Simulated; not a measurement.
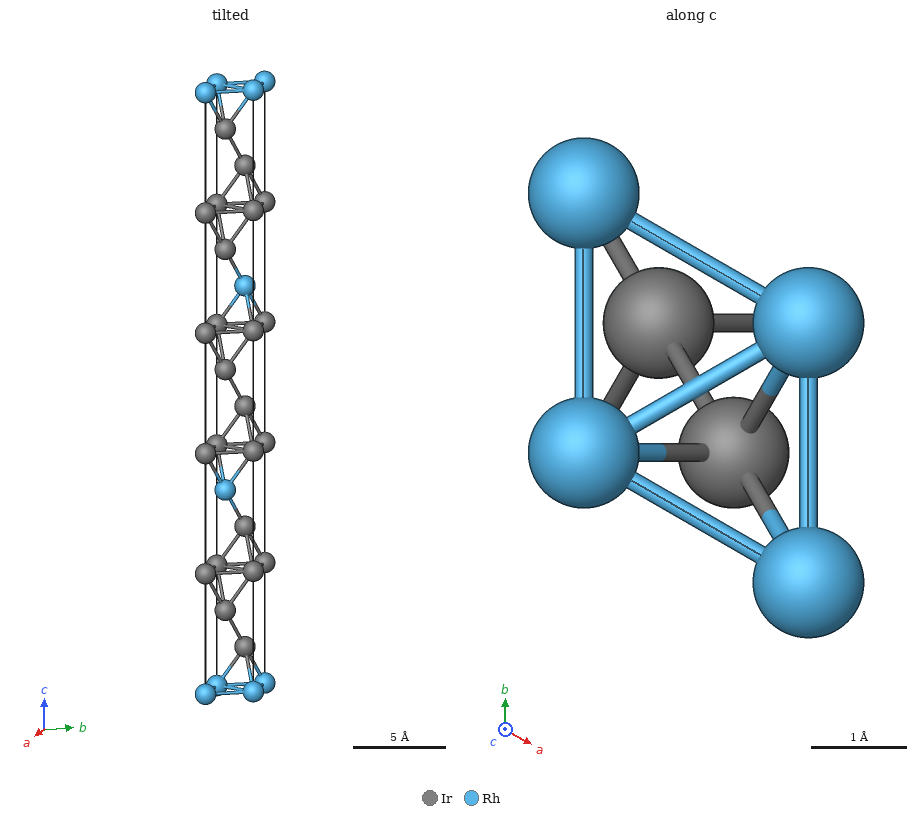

Ball-and-stick drawing of the structure, looking slightly off an axis and along the c axis. The box is the conventional unit cell; atoms on or close to its faces, edges and corners are drawn wherever they repeat.

Ir4Rh, space group R-3m (No. 166), a = 2.731 Å, b = 2.731 Å, c = 33.448 Å, α = 90.00°, β = 90.00°, γ = 120.00°. Starting structure: a structure type filled with these elements by a generator (whether the compound takes this form wasn't checked). Earlier steps of the study, as a rule a relaxation of our own, may have changed the cell and positions, so they can lie some per cent off the listed ones. It went into a calculation with the program.

This one geometry was computed with an electronic-structure code (DFT, plane waves, PAW) at three levels of theory: PBEsol, r2SCAN and PBE.

Which level gives the highest pressure at this volume, and what does that say about its equilibrium volume?

Answer. Highest: PBE (0.0 GPa), which points to the largest equilibrium volume. Lowest, with the smallest volume: PBEsol (-11.1 GPa). Levels within 0.5 GPa of each other can't be told apart.

How does the band gap change with the level of theory?

Answer. All levels give a metal.

Collect the results in a table.

Answer.
| level | cutoff (eV) | k-mesh of the run's cell | gap (eV) | pressure (GPa) |
| --- | --- | --- | --- | --- |
| PBEsol | 420 | 18×18×18 | metal | -11.1 |
| r2SCAN | 500 | 18×18×18 | metal | -7.1 |
| PBE | 420 | 18×18×18 | metal | 0.0 |

Gaps are taken on the k-mesh, the band path or extra points of each run.

Wall times with 5 atoms in the input: PBE single point, 6.1 min; PBEsol single point, 6.6 min; r2SCAN single point, 11 min. They ran on one thread of Arm Neoverse V1. Launch command: `dft run input.yaml --threads 1 --pin off --max-ram 3072MiB --backend cpu --events-out ev --progress --plain --runs-dir out`. The times give a sense of scale, and aren't a controlled comparison. The hosts were shared, so the times are rough. The program was a development build.
